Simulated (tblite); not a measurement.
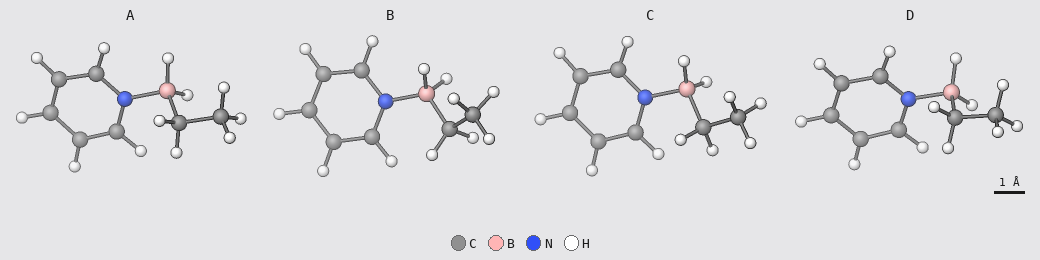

4 geometries from one relaxation of C₇H₁₂BN, in shuffled order. The picture is a ball-and-stick view, seen at a tilt.

Theory: GFN2-xTB geometry optimisation, gas phase in tblite 0.8.0. 

Put them in the order of the run, from the start to the converged end.

Answer. B, C, A, D. They are steps 0, 64, 107, 183, at +0.608 eV, +0.076 eV, +0.043 eV relative to the last. The atom that moves furthest after the best rigid fit is an H atom (2.05 Å). Largest moves by element: H 2.05 Å, C 0.83 Å, B 0.33 Å, N 0.27 Å. Among the contacts that change: B–C 1.566 → 1.653 Å, C–H 1.149 → 1.095 Å, B–N 1.506 → 1.552 Å, C–H 1.130 → 1.088 Å. Bond angles that change, for instance: C–B–N 116.7° → 103.1°, H–B–H 105.1° → 113.8°, B–C–H 115.6° → 110.3°. Groups turn about B–N by about 70°, B–C by about 40°. After 183 geometry steps the energy has fallen by 0.608 eV.

Time and hardware: the GFN2-xTB geometry optimisation behind this (21 atoms in its input) took 4.2 s on one thread of Intel Xeon at 2.5 GHz, with a peak memory of 0.18 GiB. The host was shared, so the time is rough.
